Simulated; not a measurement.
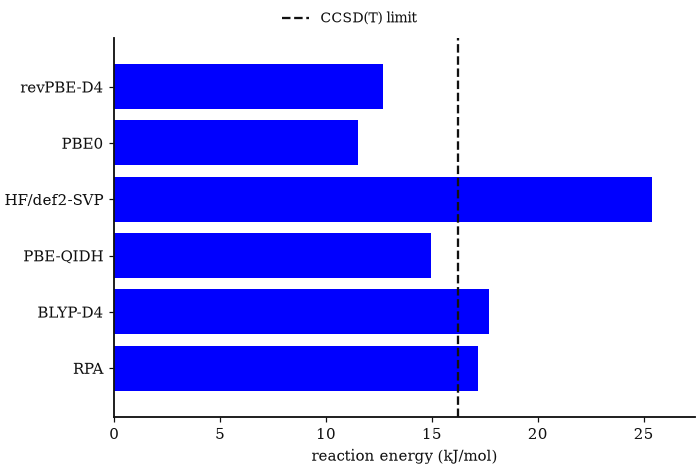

Electronic reaction energy of CH₉B₂NSi (BN(B)[SiH2]C) + HI (I) → BH₂I (BI) + CH₈BNSi (BN[SiH2]C) (SMILES in brackets) at several levels (functionals in def2-TZVPP unless a basis is named), isolated molecules at PBE0-D4 triple-zeta geometries, minima by their frequencies, no zero-point or thermal terms. The line is frozen-core CCSD(T) at the basis limit (MP2 extrapolated from triple and quadruple zeta, plus CCSD(T) less MP2 in a smaller set). PBE-QIDH and RPA hold a correlation term that converges slowly with the basis, so part of the distance to the limit is basis error. No dispersion term is added to PBE0 and PBE-QIDH. The distance of HF/def2-SVP to the limit includes basis error. Core potentials past Kr.

Q: Which level comes closest to the line (CCSD(T) limit), and which misses most?

A: Closest RPA (17.2 kJ/mol), against 16.2 kJ/mol; farthest HF/def2-SVP (25.4 kJ/mol).

Q: Give the values.

A:
```csv
level,kJ/mol,less CCSD(T) limit
revPBE-D4,12.7,−3.5
PBE0,11.5,−4.7
HF/def2-SVP,25.4,9.1
PBE-QIDH,15.0,−1.3
BLYP-D4,17.7,1.5
RPA,17.2,0.9
CCSD(T) limit,16.2,0.0
```

Caveats: outer-core shells are correlated without core-valence functions, which makes the correlated values less sure; spin-orbit coupling is left out, and with I it can shift these values; one conformer of each flexible molecule.
